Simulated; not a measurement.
# Te on Ta(100): change of the work function, part 2 of 6

Wanted: Δφ(θ) for Te/Ta(100), starting from the hollow site.

Plane-wave DFT, RPBE, built-in PAW (the session's first sound run).

So far, work function, upper face (eV): step 2 (the clean slab) 3.65.

**3. The covered slab, k-mesh 3×3×1, coverage 0.111 ML**

System of this step: Te/Ta(100). The cell holds 46 atoms: 45 Ta and 1 Te. Its edges and angles: a = 9.930 Å, b = 9.930 Å, c = 26.758 Å, α = 90.0°, β = 90.0°, γ = 90.0°. Vacuum lies along c.

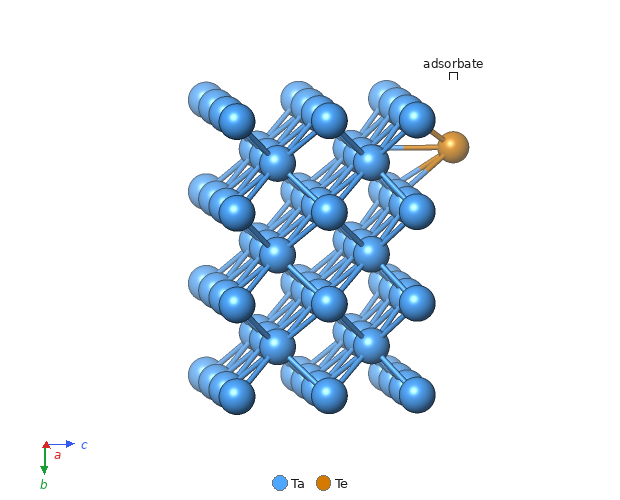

The cell of this step (tantalum blue, tellurium orange). Some periodic images of atoms are drawn too.

The clean slab as it ended is repeated in the plane and the adsorbate is set on one face; the cell's size fixes the coverage, and the k-mesh shrinks with it to keep the sampling density about even. Adsorbate and upper layers relax, since the dipole depends on the height.

The input, input.yaml:

```yaml
crystal:
  lattice:
    - [9.93, 0.0, 0.0]
    - [0.0, 9.93, 0.0]
    - [0.0, 0.0, 26.7582090927]
  atoms:
    - { symbol: Ta, position: [0.0, 0.0, 0.3363453798] }
    - { symbol: Ta, position: [0.1666666667, 0.1666666667, 0.398195558] }
    - { symbol: Ta, position: [0.0, 0.0, 0.4614032485] }
    - { symbol: Ta, position: [0.1666666667, 0.1666666667, 0.5252729706] }
    - { symbol: Ta, position: [0.0, 0.0, 0.5802503262] }
    - { symbol: Ta, position: [0.0, 0.3333333333, 0.3363453798] }
    - { symbol: Ta, position: [0.1666666667, 0.5, 0.398195558] }
    - { symbol: Ta, position: [0.0, 0.3333333333, 0.4614032485] }
    - { symbol: Ta, position: [0.1666666667, 0.5, 0.5252729706] }
    - { symbol: Ta, position: [0.0, 0.3333333333, 0.5802503262] }
    - { symbol: Ta, position: [0.0, 0.6666666667, 0.3363453798] }
    - { symbol: Ta, position: [0.1666666667, 0.8333333333, 0.398195558] }
    - { symbol: Ta, position: [0.0, 0.6666666667, 0.4614032485] }
    - { symbol: Ta, position: [0.1666666667, 0.8333333333, 0.5252729706] }
    - { symbol: Ta, position: [0.0, 0.6666666667, 0.5802503262] }
    - { symbol: Ta, position: [0.3333333333, 0.0, 0.3363453798] }
    - { symbol: Ta, position: [0.5, 0.1666666667, 0.398195558] }
    - { symbol: Ta, position: [0.3333333333, 0.0, 0.4614032485] }
    - { symbol: Ta, position: [0.5, 0.1666666667, 0.5252729706] }
    - { symbol: Ta, position: [0.3333333333, 0.0, 0.5802503262] }
    - { symbol: Ta, position: [0.3333333333, 0.3333333333, 0.3363453798] }
    - { symbol: Ta, position: [0.5, 0.5, 0.398195558] }
    - { symbol: Ta, position: [0.3333333333, 0.3333333333, 0.4614032485] }
    - { symbol: Ta, position: [0.5, 0.5, 0.5252729706] }
    - { symbol: Ta, position: [0.3333333333, 0.3333333333, 0.5802503262] }
    - { symbol: Ta, position: [0.3333333333, 0.6666666667, 0.3363453798] }
    - { symbol: Ta, position: [0.5, 0.8333333333, 0.398195558] }
    - { symbol: Ta, position: [0.3333333333, 0.6666666667, 0.4614032485] }
    - { symbol: Ta, position: [0.5, 0.8333333333, 0.5252729706] }
    - { symbol: Ta, position: [0.3333333333, 0.6666666667, 0.5802503262] }
    - { symbol: Ta, position: [0.6666666667, 0.0, 0.3363453798] }
    - { symbol: Ta, position: [0.8333333333, 0.1666666667, 0.398195558] }
    - { symbol: Ta, position: [0.6666666667, 0.0, 0.4614032485] }
    - { symbol: Ta, position: [0.8333333333, 0.1666666667, 0.5252729706] }
    - { symbol: Ta, position: [0.6666666667, 0.0, 0.5802503262] }
    - { symbol: Ta, position: [0.6666666667, 0.3333333333, 0.3363453798] }
    - { symbol: Ta, position: [0.8333333333, 0.5, 0.398195558] }
    - { symbol: Ta, position: [0.6666666667, 0.3333333333, 0.4614032485] }
    - { symbol: Ta, position: [0.8333333333, 0.5, 0.5252729706] }
    - { symbol: Ta, position: [0.6666666667, 0.3333333333, 0.5802503262] }
    - { symbol: Ta, position: [0.6666666667, 0.6666666667, 0.3363453798] }
    - { symbol: Ta, position: [0.8333333333, 0.8333333333, 0.398195558] }
    - { symbol: Ta, position: [0.6666666667, 0.6666666667, 0.4614032485] }
    - { symbol: Ta, position: [0.8333333333, 0.8333333333, 0.5252729706] }
    - { symbol: Ta, position: [0.6666666667, 0.6666666667, 0.5802503262] }
    - { symbol: Te, position: [0.1666666667, 0.1666666667, 0.6636546202] }
kpoints:
  mp_grid: { grid: [3, 3, 1] }
hamiltonian:
  xc: rpbe
scf:
  occupations: { method: fermi_dirac, width: 0.1 }
  convergence: { dr2_threshold: 1.0e-08 }
efield:
  axis: 3
  dipole_correction: true
  ramp_position: 0.97
  ramp_width: 0.06
relax:
  f_tol: 0.02
  max_steps: 60
  constraints:
    - { sites: [0, 1, 5, 6, 10, 11, 15, 16, 20, 21, 25, 26, 30, 31, 35, 36, 40, 41] }
output:
  bader: true
  write_potential: true
  write_density: true
  volumetric_format: npy
```

Started as:

```console
$ dft run input.yaml --threads 4 --pin off --max-ram 12288MiB --backend cpu --events-out ev --progress --plain --runs-dir out
```

Numbers of over 12 decimals in the logs are rounded to 6 here.

The program printed:

```text
[...]
Crystal: 46 atoms, lattice volume = 2638.491 Å³
Basis set: ecut = 420 eV, 51629 PW (Γ), exchange–correlation on 144×144×360 points (8 copies of the dense FFT grid, shifted against one another)
Bands: 361, of which v1, the nominal top of the filled ones, is band 301 counted from 1 (300 counted from 0)
Symmetry: 8 space group operations
[...]
k-points: 3 of 9
[...]
SCF iter   1: F=—  HF=-454478.933909 eV  |F-HF|=—  |Δ(HF+E_count)|=         —  Δρ=7.69e-3  dr2=2.27e1  ethr=1.77e-3  p=-0.153 e·Å  D=-1.05e-2 V/Å  ΔV_dip=0.28 eV  dr2_dipole=3.99e-1  V_vac-E_F(+/−)=4.23/3.95 eV  ⟨swp⟩=11.7  Hψ=5381  notcnv=0
[...]
SCF iter  11: F=-454477.997624 eV  HF=-454477.997624 eV  |F-HF|=3.43e-9  |Δ(HF+E_count)|=   5.07e-8  Δρ=1.74e-7  dr2=2.60e-9  ethr=1.66e-12  p=-0.061 e·Å  D=-4.17e-3 V/Å  ΔV_dip=0.11 eV  dr2_dipole=4.86e-10  V_vac-E_F(+/−)=3.95/3.84 eV  ⟨swp⟩=11.0  Hψ=7118  notcnv=0
SCF 1 converged in 11 iterations: F = -454477.997624 eV  dr2 = 2.60e-9
[...]
relax step   1: F+E_penalty+E_count = -454477.99762378 eV  Δ(F+E_penalty+E_count) = +0.000e0 eV  max|allowed force component| = 1.751e0 eV/Å  Δτ_max = 0.0000 Å  (11 SCF iters, accepted)
[...]
iter 1 solved again at ethr=1.51e-4 eV; its pass at ethr=3.10e-3 eV (dr2=9.05e-1 eV) is discarded
[...]
SCF iter   9: F=-454478.355811 eV  HF=-454478.355811 eV  |F-HF|=2.50e-8  |Δ(HF+E_count)|=   1.15e-7  Δρ=3.60e-7  dr2=7.16e-9  ethr=1.66e-12  p=0.017 e·Å  D=1.13e-3 V/Å  ΔV_dip=-0.03 eV  dr2_dipole=1.65e-12  V_vac-E_F(+/−)=3.81/3.84 eV  ⟨swp⟩=9.3  Hψ=8442  notcnv=0
SCF 2 converged in 9 iterations: F = -454478.355811 eV  dr2 = 7.16e-9
[...]
relax step   2: F+E_penalty+E_count = -454478.35581068 eV  Δ(F+E_penalty+E_count) = -3.582e-1 eV  max|allowed force component| = 7.505e-1 eV/Å  Δτ_max = 0.1987 Å  (9 SCF iters, accepted)
SCF iter   1: F=—  HF=-454478.522263 eV  |F-HF|=—  |Δ(HF+E_count)|=         —  Δρ=1.74e-3  dr2=1.94e-1  ethr=7.35e-4  p=0.017 e·Å  D=1.13e-3 V/Å  ΔV_dip=-0.03 eV  dr2_dipole=1.29e-3  V_vac-E_F(+/−)=3.81/3.84 eV  ⟨swp⟩=4.7  Hψ=2522  notcnv=0
[...]
SCF iter   9: F=-454478.495430 eV  HF=-454478.495430 eV  |F-HF|=9.20e-9  |Δ(HF+E_count)|=   4.30e-8  Δρ=2.86e-7  dr2=5.54e-9  ethr=1.66e-12  p=0.078 e·Å  D=5.35e-3 V/Å  ΔV_dip=-0.14 eV  dr2_dipole=1.41e-12  V_vac-E_F(+/−)=3.69/3.84 eV  ⟨swp⟩=11.0  Hψ=7805  notcnv=0
SCF 3 converged in 9 iterations: F = -454478.495430 eV  dr2 = 5.54e-9
relax step   3: F+E_penalty+E_count = -454478.49542991 eV  Δ(F+E_penalty+E_count) = -1.396e-1 eV  max|allowed force component| = 2.435e-1 eV/Å  Δτ_max = 0.1982 Å  (9 SCF iters, accepted)
[...]
relax step   4: F+E_penalty+E_count = -454478.55996699 eV  Δ(F+E_penalty+E_count) = -6.454e-2 eV  max|allowed force component| = 7.112e-1 eV/Å  Δτ_max = 0.1919 Å  (9 SCF iters, accepted)
[...]
relax step   5: F+E_penalty+E_count = -454478.59017925 eV  Δ(F+E_penalty+E_count) = -3.021e-2 eV  max|allowed force component| = 6.616e-2 eV/Å  Δτ_max = 0.0705 Å  (8 SCF iters, accepted)
[...]
relax step   6: F+E_penalty+E_count = -454478.52601404 eV  Δ(F+E_penalty+E_count) = +6.417e-2 eV  max|allowed force component| = 2.940e-1 eV/Å  Δτ_max = 0.0923 Å  (10 SCF iters, rejected (line search))
[...]
relax step   7: F+E_penalty+E_count = -454478.59538510 eV  Δ(F+E_penalty+E_count) = -5.206e-3 eV  max|allowed force component| = 2.863e-2 eV/Å  Δτ_max = 0.0244 Å  (10 SCF iters, accepted)
SCF iter   1: F=—  HF=-454478.594900 eV  |F-HF|=—  |Δ(HF+E_count)|=         —  Δρ=1.30e-4  dr2=1.19e-3  ethr=5.34e-6  p=0.081 e·Å  D=5.55e-3 V/Å  ΔV_dip=-0.15 eV  dr2_dipole=1.03e-6  V_vac-E_F(+/−)=3.69/3.84 eV  ⟨swp⟩=2.3  Hψ=1551  notcnv=0
[...]
SCF iter   7: F=-454478.595653 eV  HF=-454478.595653 eV  |F-HF|=5.01e-9  |Δ(HF+E_count)|=   1.93e-8  Δρ=1.84e-7  dr2=1.94e-9  ethr=1.66e-12  p=0.082 e·Å  D=5.62e-3 V/Å  ΔV_dip=-0.15 eV  dr2_dipole=1.40e-10  V_vac-E_F(+/−)=3.69/3.84 eV  ⟨swp⟩=10.0  Hψ=7598  notcnv=0
SCF 8 converged in 7 iterations: F = -454478.595653 eV  dr2 = 1.94e-9
relax step   8: F+E_penalty+E_count = -454478.59565347 eV  Δ(F+E_penalty+E_count) = -2.684e-4 eV  max|allowed force component| = 3.760e-3 eV/Å  Δτ_max = 0.0029 Å  (7 SCF iters, accepted)
NSCF: frozen V_eff on 3 k-points
[...]
SCF converged after 7 iterations
Free energy (F): -454478.595653 eV
[...]
Internal energy: -454477.108991 eV  (E = F + TS)
E sigma→0 (E₀):  -454477.852322 eV
Entropy (-TS):   -1.486662 eV (-32.319 meV/atom)
Fermi energy:    3.559585 eV
Dipole field:    D = 0.005620 V/Å  (p = 0.081950 e·Å, saw-weighted, corrected)
Work function:   Φ+ = 3.6857 eV   Φ− = 3.8360 eV
[...]
--- Forces (eV/Å), atoms counted from 1 ---
  atom   1  Ta    -0.02978534    -0.02978534     1.16526244
  atom   2  Ta    -0.00000000     0.00000000    -1.02813773
  atom   3  Ta    -0.00078128    -0.00078128    -0.00043185
  atom   4  Ta    -0.00000000     0.00000000    -0.00375987
  atom   5  Ta    -0.00012564    -0.00012564     0.00109077
  atom   6  Ta    -0.02978534     0.02978534     1.16526244
  atom   7  Ta    -0.00000000    -0.06261907    -1.14011182
  atom   8  Ta    -0.00078128     0.00078128    -0.00043185
  atom   9  Ta     0.00000000    -0.00264081    -0.00000862
  atom  10  Ta    -0.00012564     0.00012564     0.00109077
  atom  11  Ta    -0.01511873     0.00000000     1.16130526
  atom  12  Ta    -0.00000000     0.06261907    -1.14011182
  atom  13  Ta     0.00006619     0.00000000     0.00096754
  atom  14  Ta     0.00000000     0.00264081    -0.00000862
  atom  15  Ta    -0.00123654     0.00000000    -0.00085619
  atom  16  Ta     0.02978534    -0.02978534     1.16526244
  atom  17  Ta    -0.06261907     0.00000000    -1.14011182
  atom  18  Ta     0.00078128    -0.00078128    -0.00043185
  atom  19  Ta    -0.00264081     0.00000000    -0.00000862
  atom  20  Ta     0.00012564    -0.00012564     0.00109077
  atom  21  Ta     0.02978534     0.02978534     1.16526244
  atom  22  Ta    -0.07325553    -0.07325553    -1.21242130
  atom  23  Ta     0.00078128     0.00078128    -0.00043185
  atom  24  Ta    -0.00091398    -0.00091398     0.00079811
  atom  25  Ta     0.00012564     0.00012564     0.00109077
  atom  26  Ta     0.01511873     0.00000000     1.16130526
  atom  27  Ta    -0.07325553     0.07325553    -1.21242130
  atom  28  Ta    -0.00006619     0.00000000     0.00096754
  atom  29  Ta    -0.00091398     0.00091398     0.00079811
  atom  30  Ta     0.00123654     0.00000000    -0.00085619
  atom  31  Ta     0.00000000    -0.01511873     1.16130526
  atom  32  Ta     0.06261907     0.00000000    -1.14011182
  atom  33  Ta     0.00000000     0.00006619     0.00096754
  atom  34  Ta     0.00264081     0.00000000    -0.00000862
  atom  35  Ta     0.00000000    -0.00123654    -0.00085619
  atom  36  Ta     0.00000000     0.01511873     1.16130526
  atom  37  Ta     0.07325553    -0.07325553    -1.21242130
  atom  38  Ta    -0.00000000    -0.00006619     0.00096754
  atom  39  Ta     0.00091398    -0.00091398     0.00079811
  atom  40  Ta    -0.00000000     0.00123654    -0.00085619
  atom  41  Ta     0.00000000     0.00000000     1.13205848
  atom  42  Ta     0.07325553     0.07325553    -1.21242130
  atom  43  Ta    -0.00000000    -0.00000000    -0.00017465
  atom  44  Ta     0.00091398     0.00091398     0.00079811
  atom  45  Ta    -0.00000000     0.00000000    -0.00014342
  atom  46  Te    -0.00000000     0.00000000    -0.00223783
  max |Σ_I F_I| component: 1.76e-5 eV/Å
--- Band table (eV) ---
  k-point 0: bands = [... 297 lower, 3.4760, 3.4990, 3.5224, 3.5224, 3.5431, 3.6075, 3.6346, 3.6346, ... 56 higher]
  k-point 1: bands = [... 297 lower, 3.2763, 3.3267, 3.3400, 3.5613, 3.6201, 3.7172, 3.7344, 3.7469, ... 56 higher]
  k-point 2: bands = [... 297 lower, 3.4784, 3.5118, 3.5277, 3.5542, 3.6387, 3.7071, 3.7134, 3.7932, ... 56 higher]
--- Relaxed structure (8 steps of the walk, 7 accepted, 0 SCFs on fresh bases) ---
  F+E_penalty+E_count = -454478.59565347 eV   max|allowed force component| = 3.760e-3 eV/Å
  atoms:
    - { symbol: Ta, position: [1.666665959832375e-11, 1.666665959832375e-11, 0.336345] }
    - { symbol: Ta, position: [0.166667, 0.166667, 0.398196] }
    - { symbol: Ta, position: [0.00110859, 0.00110859, 0.461818] }
    - { symbol: Ta, position: [0.166667, 0.166667, 0.526692] }
    - { symbol: Ta, position: [-0.00695649, -0.00695649, 0.582054] }
    - { symbol: Ta, position: [1.666665959832375e-11, 0.333333, 0.336345] }
    - { symbol: Ta, position: [0.166667, 0.500000, 0.398196] }
    - { symbol: Ta, position: [0.00110859, 0.332225, 0.461818] }
    - { symbol: Ta, position: [0.166667, 0.499967, 0.525872] }
    - { symbol: Ta, position: [-0.00695649, 0.340290, 0.582054] }
    - { symbol: Ta, position: [1.666665959832375e-11, 0.666667, 0.336345] }
    - { symbol: Ta, position: [0.166667, 0.833333, 0.398196] }
    - { symbol: Ta, position: [0.000756234, 0.666667, 0.461161] }
    - { symbol: Ta, position: [0.166667, 0.833366, 0.525872] }
    - { symbol: Ta, position: [-0.00229719, 0.666667, 0.580064] }
    - { symbol: Ta, position: [0.333333, 1.666665959832375e-11, 0.336345] }
    - { symbol: Ta, position: [0.500000, 0.166667, 0.398196] }
    - { symbol: Ta, position: [0.332225, 0.00110859, 0.461818] }
    - { symbol: Ta, position: [0.499967, 0.166667, 0.525872] }
    - { symbol: Ta, position: [0.340290, -0.00695649, 0.582054] }
    - { symbol: Ta, position: [0.333333, 0.333333, 0.336345] }
    - { symbol: Ta, position: [0.500000, 0.500000, 0.398196] }
    - { symbol: Ta, position: [0.332225, 0.332225, 0.461818] }
    - { symbol: Ta, position: [0.501042, 0.501042, 0.523966] }
    - { symbol: Ta, position: [0.340290, 0.340290, 0.582054] }
    - { symbol: Ta, position: [0.333333, 0.666667, 0.336345] }
    - { symbol: Ta, position: [0.500000, 0.833333, 0.398196] }
    - { symbol: Ta, position: [0.332577, 0.666667, 0.461161] }
    - { symbol: Ta, position: [0.501042, 0.832291, 0.523966] }
    - { symbol: Ta, position: [0.335631, 0.666667, 0.580064] }
    - { symbol: Ta, position: [0.666667, 1.666665959832375e-11, 0.336345] }
    - { symbol: Ta, position: [0.833333, 0.166667, 0.398196] }
    - { symbol: Ta, position: [0.666667, 0.000756234, 0.461161] }
    - { symbol: Ta, position: [0.833366, 0.166667, 0.525872] }
    - { symbol: Ta, position: [0.666667, -0.00229719, 0.580064] }
    - { symbol: Ta, position: [0.666667, 0.333333, 0.336345] }
    - { symbol: Ta, position: [0.833333, 0.500000, 0.398196] }
    - { symbol: Ta, position: [0.666667, 0.332577, 0.461161] }
    - { symbol: Ta, position: [0.832291, 0.501042, 0.523966] }
    - { symbol: Ta, position: [0.666667, 0.335631, 0.580064] }
    - { symbol: Ta, position: [0.666667, 0.666667, 0.336345] }
    - { symbol: Ta, position: [0.833333, 0.833333, 0.398196] }
    - { symbol: Ta, position: [0.666667, 0.666667, 0.460878] }
    - { symbol: Ta, position: [0.832291, 0.832291, 0.523966] }
    - { symbol: Ta, position: [0.666667, 0.666667, 0.579462] }
    - { symbol: Te, position: [0.166667, 0.166667, 0.643408] }
--- Bader charges: 46 sites ---
  site symbol  charge [e]  shift [e]
     0     Ta     -0.1366     0.0000
     1     Ta      0.0714     0.0000
     2     Ta      0.1604     0.0000
     3     Ta      0.2221     0.0000
     4     Ta      0.0575     0.0000
     5     Ta     -0.1366     0.0000
     6     Ta      0.0640     0.0000
     7     Ta      0.1604     0.0000
     8     Ta      0.0522     0.0000
     9     Ta      0.0575     0.0000
    10     Ta     -0.1380     0.0000
    11     Ta      0.0640     0.0000
    12     Ta      0.1468     0.0000
    13     Ta      0.0523     0.0000
    14     Ta     -0.1137     0.0000
    15     Ta     -0.1366     0.0000
    16     Ta      0.0641     0.0000
    17     Ta      0.1604     0.0000
    18     Ta      0.0523     0.0000
    19     Ta      0.0575     0.0000
    20     Ta     -0.1366     0.0000
    21     Ta      0.0737     0.0000
    22     Ta      0.1604     0.0000
    23     Ta      0.0116     0.0000
    24     Ta      0.0575     0.0000
    25     Ta     -0.1380     0.0000
    26     Ta      0.0736     0.0000
    27     Ta      0.1469     0.0000
    28     Ta      0.0117     0.0000
    29     Ta     -0.1138     0.0000
    30     Ta     -0.1380     0.0000
    31     Ta      0.0640     0.0000
    32     Ta      0.1468     0.0000
    33     Ta      0.0523     0.0000
    34     Ta     -0.1138     0.0000
    35     Ta     -0.1380     0.0000
    36     Ta      0.0736     0.0000
    37     Ta      0.1468     0.0000
    38     Ta      0.0116     0.0000
    39     Ta     -0.1138     0.0000
    40     Ta     -0.1479     0.0000
    41     Ta      0.0736     0.0000
    42     Ta      0.1586     0.0000
    43     Ta      0.0117     0.0000
    44     Ta     -0.1203     0.0000
    45     Te     -0.8962     0.0001
  estimated error of the sums over rays = 9.3e-4 e
```

Run time: 19 min. Hardware: 4 threads of Arm Neoverse V2, shared host; peak memory 8.7 GiB; 74 min of CPU time.

Step by step:

| step | energy less that of the first step (eV) | largest force component (eV/Å) |
| --- | --- | --- |
| 1 | 0.0000 | 1.7507 |
| 2 | -0.3582 | 0.7505 |
| 3 | -0.4978 | 0.2435 |
| 4 | -0.5623 | 0.7112 |
| 5 | -0.5926 | 0.0662 |
| 6 | -0.5284 | 0.2940 |
| 7 | -0.5978 | 0.0286 |
| 8 | -0.5980 | 0.0038 |

Relaxation step 6 was tried and not accepted.

Forces are held to the 8 operations that the run works with; a distortion that breaks them can't arise in this run.

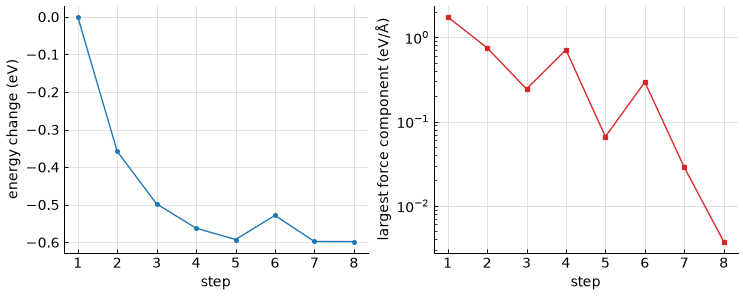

Energy and largest force along the relaxation.

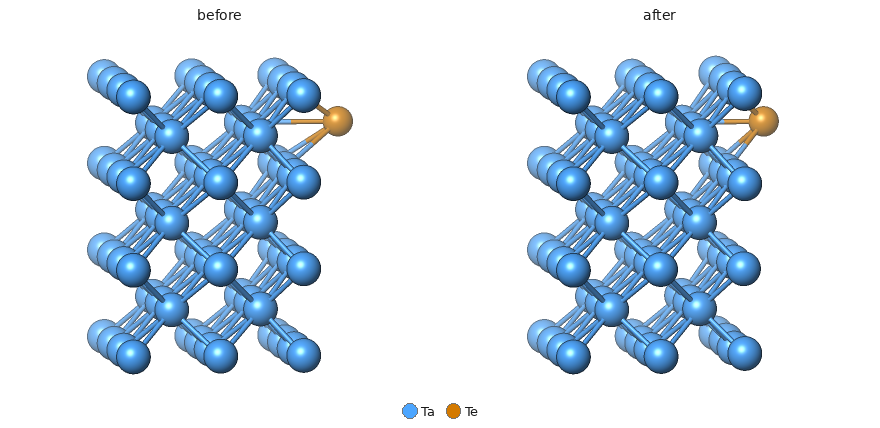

Before and after, at one scale.

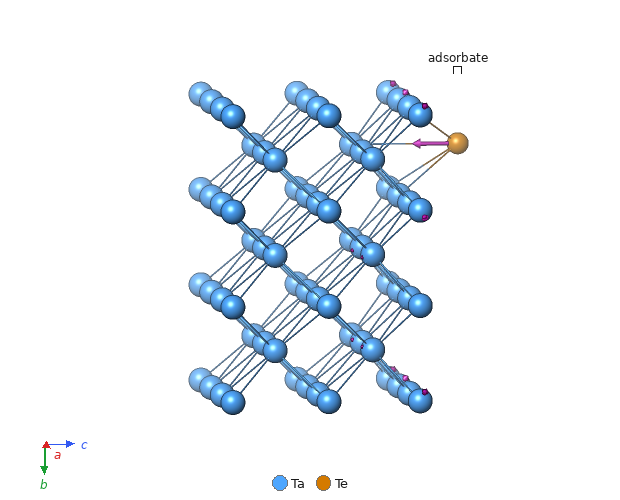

Displacements in the relaxation, exaggerated; the longest in the cell stands for 0.54 Å. Some periodic images of atoms are drawn too.

The atoms that moved most (Å):

| atom | dx | dy | dz | length |
| --- | --- | --- | --- | --- |
| Te46 | 0.000 | 0.000 | -0.542 | 0.542 |
| Ta5 | -0.069 | -0.069 | 0.048 | 0.109 |
| Ta20 | 0.069 | -0.069 | 0.048 | 0.109 |
| Ta10 | -0.069 | 0.069 | 0.048 | 0.109 |
| Ta25 | 0.069 | 0.069 | 0.048 | 0.109 |
| Ta4 | 0.000 | 0.000 | 0.038 | 0.038 |
| Ta24 | 0.010 | 0.010 | -0.035 | 0.038 |
| Ta29 | 0.010 | -0.010 | -0.035 | 0.038 |

This step gave:

| Item | Value |
| --- | --- |
| energy at zero smearing | -454477.8523 eV |
| work function, upper face | 3.686 eV |
| work function, lower face | 3.836 eV |
| dipole along the normal | 0.08195 e·Å |
| step between the vacuum levels | -0.1504 eV |

Running mean over 1.655 Å of the planar mean; the ramp of the sawtooth is left out. Electron's electrostatic potential energy less the Fermi level against z:

| z (Å) | electron's electrostatic potential energy less the Fermi level (eV) |
| --- | --- |
| 4 | 3.83 |
| 6 | 3.70 |
| 8 | -2.73 |
| 10 | -10.2 |
| 12 | -9.96 |
| 14 | -10.5 |
| 16 | -7.98 |
| 18 | 2.87 |
| 20 | 3.67 |
| 22 | 3.69 |

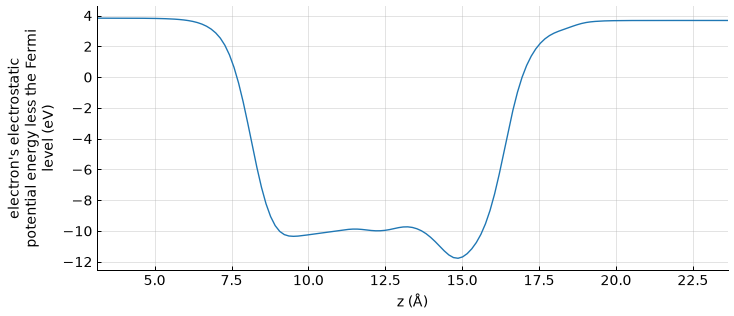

Electron's electrostatic potential energy less the Fermi level, plotted against z.

The relaxation took 8 steps and lowered the energy by 0.60 eV; the largest force on the free atoms ends at 0.0038 eV/Å.

The covered face has 3.69 eV, +0.04 eV against the clean one; the bare back face has moved by -0.00 eV, a measure of how thin the slab is.

(Part 2 of 6 ends here.)

[Logs are printed without paths, hosts, clocks, repeated set-up lines and the standing remarks that a program may print on its own settings, such as how far it seeks lower states.]

[Hosts, paths, dates, database ids (printed as entryN), source tags and the programs' standing remarks are cut or masked in the printed files.]

[Maps of the electrostatic potential energy from the program leave out the sawtooth potential of an applied field or a dipole correction, so their vacuum need not be flat; planar profiles and work functions include it.]
